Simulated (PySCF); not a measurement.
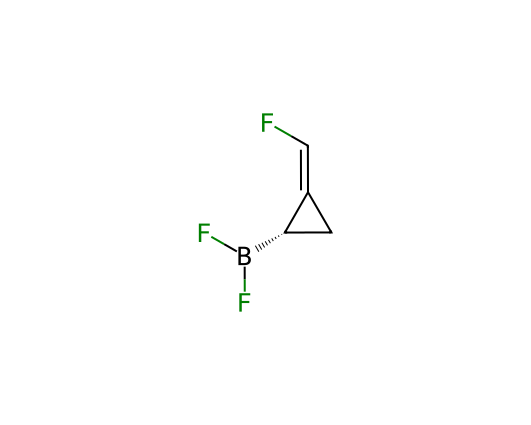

The geometry was computed by an optimisation with GFN2-xTB. No frequency run is at hand to confirm it as a minimum. Level of theory: PBE0/def2-SVPD, gas phase (PySCF 2.14.0). Excitations: vertical, linear response.

Predict the main results.

The species is C4H4BF3 (`F/C=C1/C[C@@H]1B(F)F`).
- dipole moment: 2.89 D
- HOMO energy (Kohn–Sham orbital): −7.73 eV
- LUMO energy (Kohn–Sham orbital): −0.32 eV
- HOMO–LUMO gap: 7.41 eV
- mean static polarisability: 60.2 bohr³
- lowest vertical singlet excitation: 6.23 eV
- its oscillator strength: 0.018
- brightest of the 6 lowest singlets: 7.26 eV
- its oscillator strength: 0.27

The geometry is semi-empirical. Around B such bond lengths and angles can be off by a tenth of an ångström or more and by several degrees, and values that hang on the shape move with them.

Time and hardware: the TDDFT PBE0/def2-SVPD run behind this (12 atoms in its input) took 29 s (wall time) on one thread of Arm Neoverse V1, with a peak memory of 0.82 GiB. The host was shared with other jobs.
